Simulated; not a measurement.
**Single-point calculation, with input and output: Ca$_{3}$Ta**

System: Ca$_{3}$Ta (4 atoms in the cell).
Method: DFT PBE, scalar-relativistic, plane waves, PAW, no spin polarisation.

The structure was made by swapping elements on the sites of another compound; it need not be a known phase. It belongs to a series of runs on one base structure; here: Cu3Au (L1_2) type (Pm-3m, No. 221).

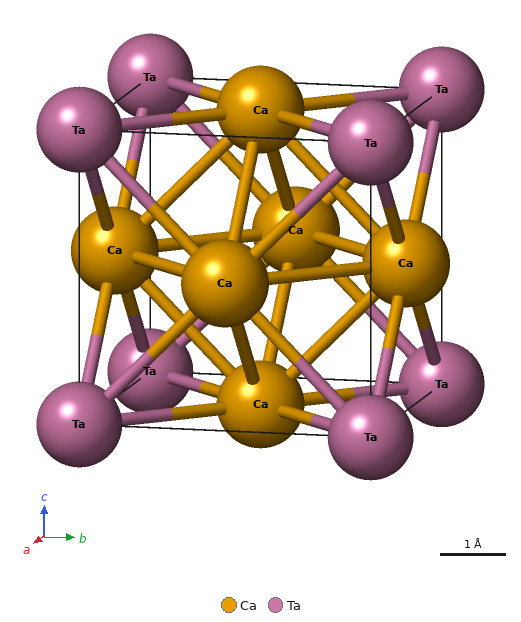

**Figure 1.** The structure as given in the input (ball-and-stick view of the cell of the calculation, seen slightly off an axis). Near neighbours in the crystal (not all of them lie inside the picture): Ca has 8 Ca at 3.27 Å and 4 Ta at 3.27 Å; Ta has 12 Ca at 3.27 Å.

## Input file
```yaml
crystal:
  lattice:
    - [4.6264732941, 0.0, 0.0]
    - [0.0, 4.6264732941, 0.0]
    - [0.0, 0.0, 4.6264732941]
  atoms:
    - { symbol: Ca, position: [0.0, 0.5, 0.5] }
    - { symbol: Ca, position: [0.5, 0.0, 0.5] }
    - { symbol: Ca, position: [0.5, 0.5, 0.0] }
    - { symbol: Ta, position: [0.0, 0.0, 0.0] }
basis:
  ecutwfc: 420
kpoints:
  mp_grid: { grid: [4, 4, 4] }
hamiltonian:
  xc: pbe
scf:
  occupations: { method: gaussian, width: 0.1 }
  lower_state_search: "off"
output:
  forces: true
  stress: true
  eigenvalues: true
```

Launch command:
```bash
dft run input.yaml --threads 1 --pin off --max-ram 2560MiB --backend cpu --events-out ev --progress --plain --runs-dir out
```

## The program's output
```
Engine: dft, aarch64-unknown-linux-gnu
Pseudopotentials: kind: paw
Pseudopotential: Ca, paw, valence charge 10, recommended cutoff 420 eV (normal), Ca.paw
Pseudopotential: Ta, paw, valence charge 13, recommended cutoff 420 eV (normal), Ta.paw
Functional definition: PBE
  parameter kappa = 0.804
  parameter beta = 0.06672455060314922
  exchange = pbe_x(kappa = kappa, mu = beta*pi^2/3)
  correlation = pbe_c(beta = beta)
Crystal: 4 atoms, lattice volume = 99.026 Å³
Basis set: ecut = 420 eV, 1935 PW (Γ), exchange–correlation on 64×64×64 points (8 copies of the dense FFT grid, shifted against one another)
Bands: 26, of which v1, the nominal top of the filled ones, is band 22 counted from 1 (21 counted from 0)
Symmetry: 48 space group operations
Space group: Pm-3m (ITA 221), of the structure as read, at distance tolerance 4.6e-5 Å
k-points: 10 of 64
Non-local potential: Ca, projectors of the file, l = 0: 3, l = 1: 2, l = 2: 2
Non-local potential: Ta, projectors of the file, l = 0: 3, l = 1: 2, l = 2: 2, l = 3: 1
PAW form: soft (Blöchl's): semilocal exchange-correlation on the pseudo side does not see the compensation charge
PAW one-centre angular grid: Ca, 110 points (default); XC on 64 Gauss nodes
PAW one-centre angular grid: Ta, 590 points (default); XC on 64 Gauss nodes
Initial density: superposition of atomic densities (neutral atoms: chi_scale 0, normalization atom), corrected by the library's trained network
Initial wavefunctions: pseudopotential atomic-orbital guess
Functional: x = pbe(κ = 0.804, μ = 0.2195149727645171), c = pbe(β = 0.06672455060314922)
SCF iter   1: F=—  HF=-15378.972152 eV  |F-HF|=—  |Δ(HF+E_count)|=         —  Δρ=6.45e-3  dr2=8.40e-2  ethr=1.77e-3  ⟨swp⟩=5.9  Hψ=1254  notcnv=0
preconditioner: auto → Kerker (q_TF=auto, 2.374 Å⁻¹)  [metal: Δε(μ)=0.042 eV  Ē_g=2.275 eV  σ=0.100 eV  W_gap=0.23  n_scr=26 (ndim 8)  ℏωp=12.4 eV  f_vac=0.000  D(μ)=6.03/eV (n_scr^D=56)]
SCF iter   2: F=—  HF=-15378.960845 eV  |F-HF|=—  |Δ(HF+E_count)|=   1.13e-2  Δρ=2.17e-3  dr2=8.70e-3  ethr=1.95e-4  ⟨swp⟩=2.0  Hψ=381  notcnv=0
SCF iter   3: F=—  HF=-15378.959856 eV  |F-HF|=—  |Δ(HF+E_count)|=   9.89e-4  Δρ=1.52e-3  dr2=3.29e-3  ethr=2.02e-5  ⟨swp⟩=1.8  Hψ=278  notcnv=0
SCF iter   4: F=—  HF=-15378.959342 eV  |F-HF|=—  |Δ(HF+E_count)|=   5.13e-4  Δρ=7.12e-4  dr2=7.07e-4  ethr=7.66e-6  ⟨swp⟩=1.0  Hψ=259  notcnv=0
SCF iter   5: F=—  HF=-15378.959196 eV  |F-HF|=—  |Δ(HF+E_count)|=   1.46e-4  Δρ=1.69e-4  dr2=3.57e-5  ethr=1.64e-6  ⟨swp⟩=1.9  Hψ=281  notcnv=0
SCF iter   6: F=—  HF=-15378.959135 eV  |F-HF|=—  |Δ(HF+E_count)|=   6.13e-5  Δρ=2.19e-5  dr2=6.46e-7  ethr=8.30e-8  ⟨swp⟩=1.9  Hψ=275  notcnv=0
SCF iter   7: F=-15378.959135 eV  HF=-15378.959135 eV  |F-HF|=6.47e-9  |Δ(HF+E_count)|=   1.13e-7  Δρ=3.19e-6  dr2=1.50e-8  ethr=2.33e-10  ⟨swp⟩=6.0  Hψ=1140  notcnv=0
SCF 1 converged in 7 iterations: F = -15378.959135 eV  dr2 = 1.50e-8
  greatest PAW one-centre occupation: 0.999 electrons in one spin orbital (limit 2), on the Ta atom at site 3 (counted from 0), in its partial waves of l = 0
SCF converged after 7 iterations
Free energy (F): -15378.959135 eV
Harris-Foulkes:  -15378.959135 eV  (|F-HF|=6.47e-9)
Internal energy: -15378.929379 eV  (E = F + TS)
E sigma→0 (E₀):  -15378.944257 eV
Entropy (-TS):   -0.029755 eV (-7.439 meV/atom)
Fermi energy:    10.253216 eV
--- Per-component energies (eV) ---
  E_band       = -543.088168
  E_kinetic    = 1208.888037
  E_local      = -2808.837004  (includes V_loc(G=0)·N_el)
  E_nonlocal   = 208.976794
  E_hartree    = 936.337983
  E_xc         = -630.742894
  E_vxc        = -718.539851  (∫ρ·V_xc dr)
  E_paw        = -10971.682674  (= ΣΔE_a)
  E_vpaw       = -306.251440  (= ΣTr[D̂ρ^β])
  E_aug_tail   = 0.000130  (compensation charges beyond the density's cutoff)
  E_ewald      = -3321.869751
  E_smearing   = -0.029755  (= −TS)
  E_closure    = 0.000000  (closes the sum)
  Σ components = -15378.959135   (vs F -15378.959135, Δ=0.00e0)
--- Forces (eV/Å), atoms counted from 1 ---
  atom   1  Ca     0.00000000    -0.00000000     0.00000000
  atom   2  Ca     0.00000000    -0.00000000     0.00000000
  atom   3  Ca     0.00000000     0.00000000    -0.00000000
  atom   4  Ta    -0.00000000     0.00000000     0.00000000
  max |Σ_I F_I| component: 9.65e-29 eV/Å
--- Stress (GPa, compression-positive) ---
        9.302124      -0.000000       0.000000
        0.000000       9.302124       0.000000
        0.000000      -0.000000       9.302124
  P = ⅓ Tr σ = 9.3021 GPa (93.021 kbar)
--- Band table (eV; the first three rows and the last of 10) ---
  k-point 0: bands = ["-57.4375", "-30.1957", "-30.0585", "-30.0585", "-23.9406", "-23.9406", "-23.9406", "-11.5280", "-11.5280", "-11.5280", "-11.1076", "-11.1076", "-11.1076", "-10.9825", "-10.9825", "-10.9825", "5.0361", "8.5433", "8.5433", "8.9020", "9.6189", "9.6189", "9.6189", "12.9682", "12.9682", "12.9682"]
  k-point 1: bands = ["-57.4375", "-30.1786", "-30.0761", "-30.0582", "-23.9407", "-23.9403", "-23.9403", "-11.4888", "-11.4888", "-11.4637", "-11.1270", "-11.1270", "-11.1166", "-11.0748", "-11.0081", "-11.0081", "5.5983", "8.5048", "8.8810", "9.3037", "9.8450", "9.8788", "9.8788", "12.0940", "12.2143", "12.2143"]
  k-point 2: bands = ["-57.4374", "-30.1509", "-30.1041", "-30.0579", "-23.9408", "-23.9400", "-23.9400", "-11.4391", "-11.4391", "-11.3242", "-11.2420", "-11.1614", "-11.1614", "-11.1255", "-11.0293", "-11.0293", "6.6411", "7.7069", "9.2892", "10.1652", "10.2276", "10.3065", "10.3065", "11.2993", "11.4766", "11.4766"]
  k-point 9: bands = ["-57.4374", "-30.1029", "-30.1029", "-30.1029", "-23.9441", "-23.9441", "-23.9441", "-11.7988", "-11.4095", "-11.4095", "-11.4095", "-11.0705", "-11.0705", "-10.9283", "-10.9283", "-10.9283", "7.7498", "8.6435", "8.6435", "8.6435", "11.1369", "11.1369", "11.1369", "11.2945", "11.2945", "11.3755"]
```

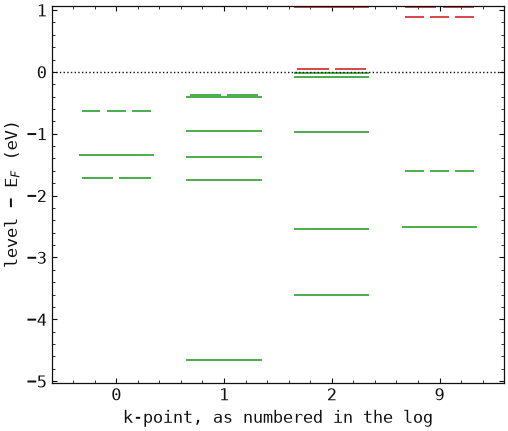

**Figure 2.** Kohn–Sham levels near the Fermi level (dotted) at the few k-points that the log prints; levels within 0.02 eV of each other stand side by side. The system is metallic on the full mesh.

## Results in brief

```json
{"quantity": "outcome", "value": "converged"}
{"quantity": "space group (tolerance 0.01 Å)", "value": "Pm-3m (221)"}
{"quantity": "electrons treated", "value": "43"}
{"quantity": "free energy", "value": "−15378.9591 eV"}
{"quantity": "Fermi energy", "value": "10.253 eV"}
{"quantity": "gap on the k-point mesh", "value": "none (metallic)"}
{"quantity": "pressure", "value": "9.30 GPa"}
{"quantity": "largest force (length of the vector)", "value": "under 0.001 eV/Å"}
{"quantity": "hardware", "value": "1 thread of Arm Neoverse V2, 24 GiB of memory available, shared host"}
{"quantity": "wall time", "value": "1.2 s"}
{"quantity": "peak memory", "value": "0.31 GiB"}
```

## Remarks

Spin–orbit coupling is left out, which matters for Ta. The cell is under a pressure of 9.3 GPa at this level, so it is not at its equilibrium volume.
